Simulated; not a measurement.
**C2H6F2MoN2: density, localisation and related maps**

```xyz
13

C     0.8380    0.3388    2.0612
N     0.3714    1.0689    0.9376
Mo   -0.2704    1.3536   -0.6279
F    -1.9243    2.2028   -0.4259
F     1.0364    2.2363   -1.6333
N    -0.5481   -0.1772   -1.3513
C    -0.5851   -1.5896   -1.4811
H     0.7812   -0.7419    1.8944
H     0.2386    0.5857    2.9432
H     1.8789    0.6029    2.2731
H     0.0287   -1.9036   -2.3314
H    -1.6122   -1.9220   -1.6626
H    -0.2126   -2.0893   -0.5808
```

Geometry: PBE0-D4/def2-TZVP; core potentials replace the inner electrons of Mo.

These are results of RKS PBE0-D4/def2-TZVPP, not measurements.

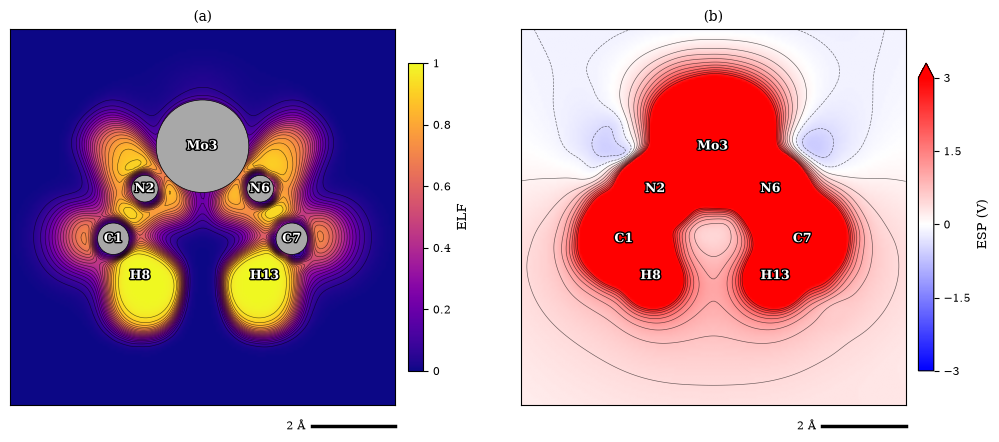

Figure 1. (a) ELF; (b) molecular electrostatic potential on the plane of atoms Mo3, N6 and C7. Grey discs cover the atomic cores in the ELF map.

> Read the bonding off the picture.

The section cuts through C, N, Mo and H sites.
C–N (1.42 Å): the ELF peaks at about 0.95 between the atoms, as expected for a covalent bond.
Mo–N (1.72 Å): the ELF peaks at about 0.70 in the valence shell of N, 0.6 Å from its nucleus, and drops to about 0.35 between the two atoms.
C–H (1.09 Å): the ELF climbs to about 1 towards the hydrogen, as it does in any bond to H (an ordinary covalent bond to hydrogen).
In this plane, outside the dense part of the molecule, the potential is most negative (−0.6 V) near N2 and N6.

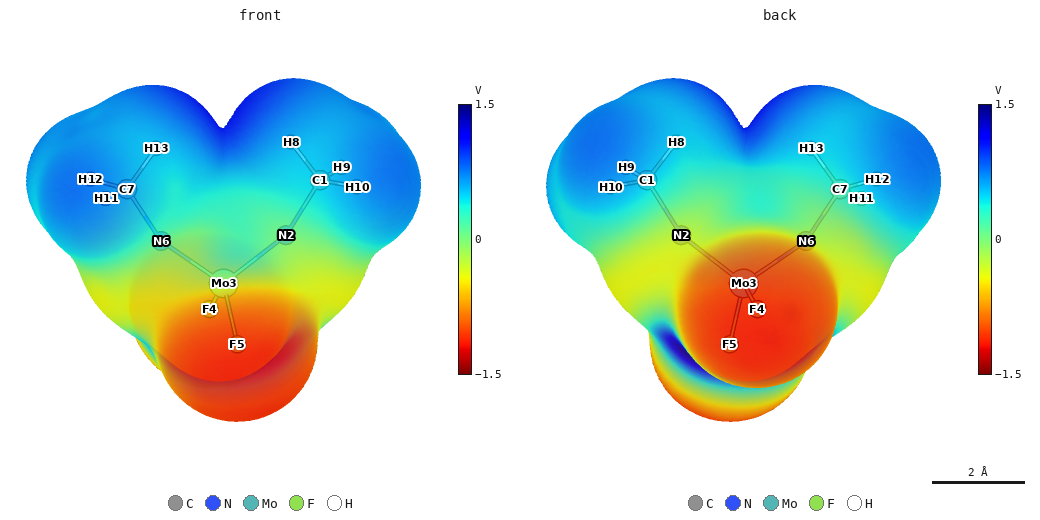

Figure 2. The molecular electrostatic potential painted on the density surface at 0.001 e/bohr³, seen from the front and from behind; red is negative and blue positive.

> Which sites attract a positive test charge, and which a negative one?

A positive charge is drawn to the negative regions and a negative charge to the positive ones. The most negative region (about −1.2 V) lies over F4 and F5, the most positive (about +1.3 V) over Mo3.

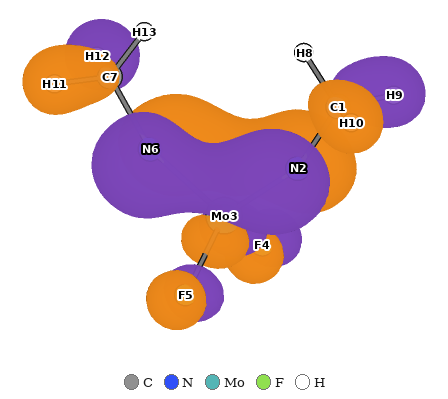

Figure 3. The HOMO−1 at ±0.1 Å⁻³ᐟ² (orange and purple are the two phases), seen at a tilt.

> Describe this orbital and give its energy.

Its weight (Hirshfeld) is mainly on N2 (about 25 %), N6 (about 25 %) and Mo3 (about 20 %). Its energy is −7.90 eV.

Time and hardware: the PBE0-D4/def2-TZVPP single point behind this (13 atoms in its input) took 11 s of wall time on one NVIDIA H100 GPU, with 2 threads of AMD EPYC 7R13. The command was `dft run in.yaml --threads 2 --pin off --events-out ev --progress --plain --max-ram 32768MiB --backend cuda --devices 0, --max-vram 18GiB`. The host and GPU were shared with other jobs. The program was a development build.
